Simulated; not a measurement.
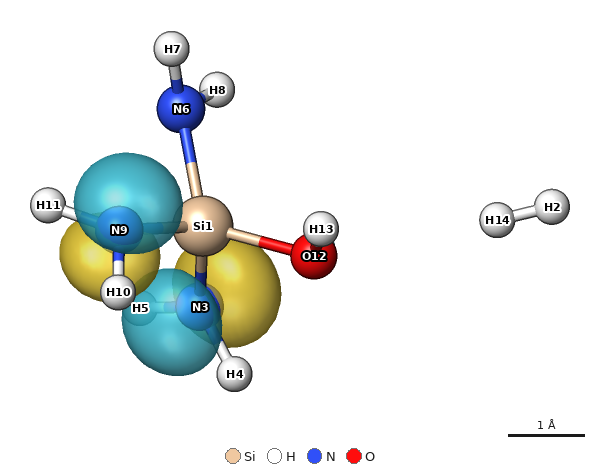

Figure 1: H$_{7}$N$_{3}$OSi···H$_{2}$. The HOMO at ±0.2 Å⁻³ᐟ² (yellow and cyan are the two phases), seen from one side.

Method: RKS PBE0/6-31G*.

```tsv
atom	x (Å)	y (Å)	z (Å)
Si	0.0700	-0.4311	-0.5907
H	0.5079	0.0099	4.0107
N	1.7153	-0.0852	-0.9338
H	2.4414	-0.6581	-0.5294
H	1.9870	0.3101	-1.8215
N	-0.7610	1.0425	-0.8834
H	-1.7703	1.0700	-0.8484
H	-0.3524	1.9005	-0.5404
N	-0.8908	-1.5833	-1.4595
H	-0.6183	-2.5573	-1.4305
H	-1.1936	-1.3329	-2.3920
O	0.1912	-1.0708	0.9460
H	-0.6194	-1.5182	1.2156
H	0.5142	-0.1824	3.2902
```

> Where does this orbital lie, and at what energy?

Its weight (Hirshfeld) is mainly on N3 (about 45 %) and N9 (about 35 %); largely a combination of lone pairs on N3 and N9. Its energy is −6.53 eV.

The PBE0/6-31G* relaxation behind this (14 atoms in its input) took 44 s of wall time on 2 threads of AMD EPYC 9R45 (Zen 5), with a peak memory of 0.24 GiB. The host was shared, and the program was a development build.
